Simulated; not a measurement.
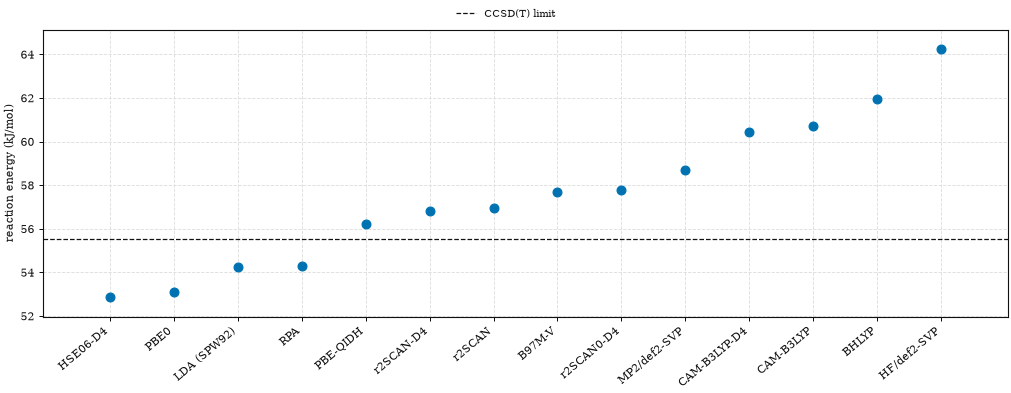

Electronic reaction energy of SiNH₃OBrCl (N[Si](O)(Cl)Br) + CH₄ (C) → CH₄BrClOSi (C[Si](O)(Cl)Br) + NH₃ (N) (SMILES in brackets) at several levels (functionals in def2-TZVPP unless a basis is named), isolated molecules at PBE0-D4 triple-zeta geometries, minima by their frequencies, no zero-point or thermal terms. The line is frozen-core CCSD(T) at the basis limit (MP2 extrapolated from triple and quadruple zeta, plus CCSD(T) less MP2 in a smaller set). RPA and PBE-QIDH hold a correlation term that converges slowly with the basis, so part of the distance to the limit is basis error. No dispersion term is added to PBE0, PBE-QIDH, r2SCAN, CAM-B3LYP and BHLYP. The distance of MP2/def2-SVP and HF/def2-SVP to the limit includes basis error.

What do zero-point energy and temperature add?

Zero-point change 0.4 kJ/mol; at 298.15 K and 1 bar the CCSD(T) limit plus thermal terms gives an enthalpy of reaction of 56.6 and a free energy of 52.8 kJ/mol (harmonic PBE0-D4 modes, ideal gas).

Give the values.

```
        level  kJ/mol  less CCSD(T) limit
     HSE06-D4    52.9                −2.7
         PBE0    53.1                −2.4
  LDA (SPW92)    54.3                −1.3
          RPA    54.3                −1.3
     PBE-QIDH    56.2                 0.7
    r2SCAN-D4    56.8                 1.3
       r2SCAN    56.9                 1.4
       B97M-V    57.7                 2.1
   r2SCAN0-D4    57.8                 2.3
 MP2/def2-SVP    58.7                 3.1
 CAM-B3LYP-D4    60.4                 4.9
    CAM-B3LYP    60.7                 5.2
        BHLYP    62.0                 6.4
  HF/def2-SVP    64.2                 8.7
CCSD(T) limit    55.5                 0.0
```

Known limits of this run: no scalar relativity up to krypton; outer-core shells are correlated without core-valence functions, which makes the correlated values less sure.
